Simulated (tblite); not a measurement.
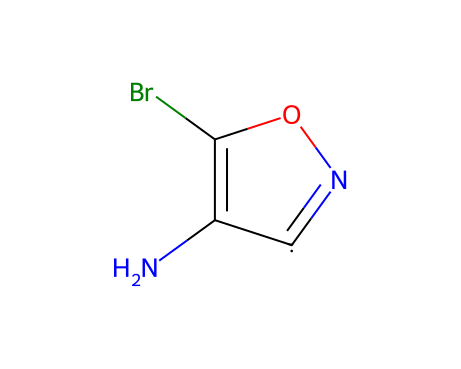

The picture comes from a calculation with tblite.

Skeletal drawing of a molecule. Charge 0, doublet.

> Give its SMILES.

Nc1[c]noc1Br

> Give the formula, hydrogens included.

C3H2BrN2O.

> An optimisation with GFN2-xTB gave a structure of which point group?

C1.

Timing: the GFN2-xTB harmonic vibrations run behind this (9 atoms in its input) took 0.38 s of wall time on one thread of Intel Xeon Platinum 8259CL, with a peak memory of 0.18 GiB. The host was shared with other jobs, which can slow a run.
